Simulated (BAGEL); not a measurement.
# CH8NSi+ (SMILES C[NH2+][SiH3]): HF/6-31G(d) (density fitting with qzvpp-jkfit, spherical functions)

Aim: the vertical singlet–triplet gap of CH8NSi+ at HF/6-31G* (density fitting with qzvpp-jkfit, spherical functions), from 2 runs. 

The results are computed with BAGEL 1.2.2.

3 further runs of the same task are left out: 1 that didn't finish, 2 set aside as unsound or not needed.

## 1. The molecule

The species is CH8NSi+ (11 atoms), meant as a singlet with charge +1. As SMILES, `C[NH2+][SiH3]`. The coordinates come from a GFN2-xTB relaxation.

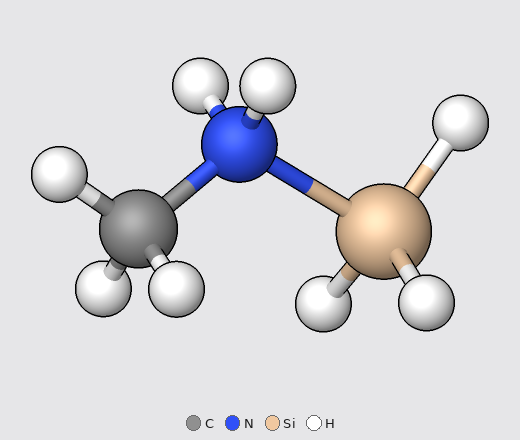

The structure, seen from a chosen angle (carbon grey, nitrogen blue, silicon light orange, hydrogen white).

## 2. A single-point energy at HF/6-31G(d) (density fitting with qzvpp-jkfit, spherical functions)

The input, input.json:

```json
{ "bagel": [

{
  "title": "molecule",
  "basis": "6-31gs.json",
  "df_basis": "qzvpp-jkfit",
  "angstrom": "true",
  "geometry": [
    { "atom": "C", "xyz": [       1.341980,       0.182730,      -0.100950 ] },
    { "atom": "N", "xyz": [       0.121750,      -0.300820,       0.575810 ] },
    { "atom": "Si", "xyz": [      -1.510490,       0.059300,      -0.373650 ] },
    { "atom": "H", "xyz": [       2.232460,      -0.047670,       0.481760 ] },
    { "atom": "H", "xyz": [       1.431870,      -0.288850,      -1.076320 ] },
    { "atom": "H", "xyz": [       1.283370,       1.259400,      -0.237710 ] },
    { "atom": "H", "xyz": [       0.082650,       0.120440,       1.506990 ] },
    { "atom": "H", "xyz": [       0.217210,      -1.307590,       0.729890 ] },
    { "atom": "H", "xyz": [      -2.468530,      -0.542200,       0.543280 ] },
    { "atom": "H", "xyz": [      -1.473520,       1.514000,      -0.428550 ] },
    { "atom": "H", "xyz": [      -1.258750,      -0.648730,      -1.620530 ] }
  ]
},

{
  "title": "hf",
  "charge": 1
},

{
  "title": "print",
  "file": "orbitals.molden",
  "orbitals": "true"
}

]}
```

The basis set 6-31G* is read from a file made from the Basis Set Exchange's data (not shown).

Started as:

```
$ BAGEL_NUM_THREADS=1 BAGEL input.json > input.out
```

What it wrote:

```text
* using 1 threads per process

  ===============================================================
  ===============================================================

  *** Geometry ***

  { "atom" : "C", "xyz" : [      2.535975,      0.345310,     -0.190768 ] },
  { "atom" : "N", "xyz" : [      0.230074,     -0.568467,      1.088123 ] },
  { "atom" : "Si", "xyz" : [     -2.854412,      0.112061,     -0.706096 ] },
  { "atom" : "H", "xyz" : [      4.218738,     -0.090083,      0.910394 ] },
  { "atom" : "H", "xyz" : [      2.705842,     -0.545847,     -2.033950 ] },
  { "atom" : "H", "xyz" : [      2.425218,      2.379921,     -0.449207 ] },
  { "atom" : "H", "xyz" : [      0.156186,      0.227599,      2.847798 ] },
  { "atom" : "H", "xyz" : [      0.410467,     -2.470987,      1.379292 ] },
  { "atom" : "H", "xyz" : [     -4.664846,     -1.024610,      1.026650 ] },
  { "atom" : "H", "xyz" : [     -2.784549,      2.861045,     -0.809842 ] },
  { "atom" : "H", "xyz" : [     -2.378693,     -1.225922,     -3.062358 ] },

  Number of auxiliary basis functions:      424

  Since a DF basis is specified, we compute 2- and 3-index integrals:
    o Being stored without compression. Storage requirement is 0.013 GB

  Number of basis functions:       62
  Number of electrons      :       35

    * METHOD: MOLECULE                             0.23

  *** RHF ***

  === Nuclear Repulsion ===
   122.5147837806

      * DIIS with orbital gradients will be used.

  === RHF iteration (6-31gs.json) ===
      0       -385.57291803          0.01633388           0.04
      1       -385.65654946          0.00643005           0.04
      2       -385.66713017          0.00224246           0.04
      3       -385.66853299          0.00021030           0.04
      4       -385.66854947          0.00006389           0.04
      5       -385.66855121          0.00001390           0.04
      6       -385.66855133          0.00000371           0.04
      7       -385.66855134          0.00000093           0.04
      8       -385.66855134          0.00000019           0.04
      9       -385.66855134          0.00000008           0.04
     10       -385.66855134          0.00000002           0.04
     11       -385.66855134          0.00000000           0.04
    * SCF iteration converged.

    * Permanent dipole moment:
           (   -0.321950,     0.277906,    -0.566650) a.u.

    * METHOD: HF                                   0.69

    * METHOD: PRINT                                0.01

  ===============================================================
```

Wall time 1.1 s (1 thread of Intel Xeon Platinum 8375C at 2.90GHz (Ice Lake), shared host); peak memory 0.083 GiB.

## 3. The triplet at the same level

The input, calc.json:

```json
{ "bagel" : [

{
  "title" : "molecule",
  "basis" : "6-31gs.json",
  "df_basis" : "qzvpp-jkfit",
  "angstrom" : true,
  "geometry" : [
    { "atom" : "C", "xyz" : [    1.341980,    0.182730,   -0.100950 ] },
    { "atom" : "N", "xyz" : [    0.121750,   -0.300820,    0.575810 ] },
    { "atom" : "Si", "xyz" : [   -1.510490,    0.059300,   -0.373650 ] },
    { "atom" : "H", "xyz" : [    2.232460,   -0.047670,    0.481760 ] },
    { "atom" : "H", "xyz" : [    1.431870,   -0.288850,   -1.076320 ] },
    { "atom" : "H", "xyz" : [    1.283370,    1.259400,   -0.237710 ] },
    { "atom" : "H", "xyz" : [    0.082650,    0.120440,    1.506990 ] },
    { "atom" : "H", "xyz" : [    0.217210,   -1.307590,    0.729890 ] },
    { "atom" : "H", "xyz" : [   -2.468530,   -0.542200,    0.543280 ] },
    { "atom" : "H", "xyz" : [   -1.473520,    1.514000,   -0.428550 ] },
    { "atom" : "H", "xyz" : [   -1.258750,   -0.648730,   -1.620530 ] }
  ]
},
{ "title" : "uhf", "charge" : 1, "nopen" : 2 },
{ "title" : "print", "file" : "orbitals.molden", "orbitals" : true }

]}
```

The basis set 6-31G* is read from a file made from the Basis Set Exchange's data (not shown).

Started as:

```
$ BAGEL_NUM_THREADS=1 BAGEL calc.json > calc.out
```

What it wrote:

```text
* using 1 threads per process

  ===============================================================
  ===============================================================

  *** Geometry ***

  { "atom" : "C", "xyz" : [      2.535975,      0.345310,     -0.190768 ] },
  { "atom" : "N", "xyz" : [      0.230074,     -0.568467,      1.088123 ] },
  { "atom" : "Si", "xyz" : [     -2.854412,      0.112061,     -0.706096 ] },
  { "atom" : "H", "xyz" : [      4.218738,     -0.090083,      0.910394 ] },
  { "atom" : "H", "xyz" : [      2.705842,     -0.545847,     -2.033950 ] },
  { "atom" : "H", "xyz" : [      2.425218,      2.379921,     -0.449207 ] },
  { "atom" : "H", "xyz" : [      0.156186,      0.227599,      2.847798 ] },
  { "atom" : "H", "xyz" : [      0.410467,     -2.470987,      1.379292 ] },
  { "atom" : "H", "xyz" : [     -4.664846,     -1.024610,      1.026650 ] },
  { "atom" : "H", "xyz" : [     -2.784549,      2.861045,     -0.809842 ] },
  { "atom" : "H", "xyz" : [     -2.378693,     -1.225922,     -3.062358 ] },

  Number of auxiliary basis functions:      424

  Since a DF basis is specified, we compute 2- and 3-index integrals:
    o Being stored without compression. Storage requirement is 0.013 GB

  Number of basis functions:       62
  Number of electrons      :       35

    * METHOD: MOLECULE                             0.20

  *** Open-shell HF ***

  === Nuclear Repulsion ===
   122.5147837806

      * DIIS with orbital gradients will be used.

  === UHF iteration (6-31gs.json) ===
      0       -385.15668803          0.03613766           0.08
      1       -385.29549556          0.02272620           0.08
      2       -385.33377901          0.01341128           0.07
      3       -385.35022136          0.00315763           0.08
      4       -385.35579089          0.00154977           0.08
      5       -385.35737644          0.00079771           0.07
      6       -385.35803857          0.00030550           0.09
      7       -385.35822377          0.00020529           0.09
      8       -385.35832428          0.00012299           0.09
      9       -385.35836731          0.00007140           0.08
[... 16 lines of this table left out ...]
     26       -385.35838612          0.00000004           0.09
     27       -385.35838612          0.00000003           0.09
     28       -385.35838612          0.00000002           0.09
     29       -385.35838612          0.00000001           0.09
    * SCF iteration converged.

    * S^2 (UHF) is 2.0077

    * Permanent dipole moment:
           (   -0.321018,     0.763548,    -1.444933) a.u.

    * METHOD: UHF                                  2.65

    * METHOD: PRINT                                0.01

  ===============================================================
```

Run time: 3.3 s. Hardware: 1 thread of Intel Xeon Platinum 8375C at 2.90GHz (Ice Lake), shared host; peak memory 0.083 GiB.

## 4. What came out

Level: HF/6-31G* (density fitting with qzvpp-jkfit, spherical functions).

| quantity | value |
| --- | --- |
| singlet: total energy | -385.66855 Eh |
| singlet: HOMO energy | -18.85 eV |
| singlet: LUMO energy | -2.03 eV |
| singlet: HOMO–LUMO gap | 16.82 eV |
| triplet: total energy | -385.35839 Eh |
| triplet: ⟨S²⟩ | 2.008 |
| vertical energy of the triplet above the singlet | 8.440 eV |

What this shows: At this shape the triplet lies 8.44 eV (195 kcal/mol) above the singlet.
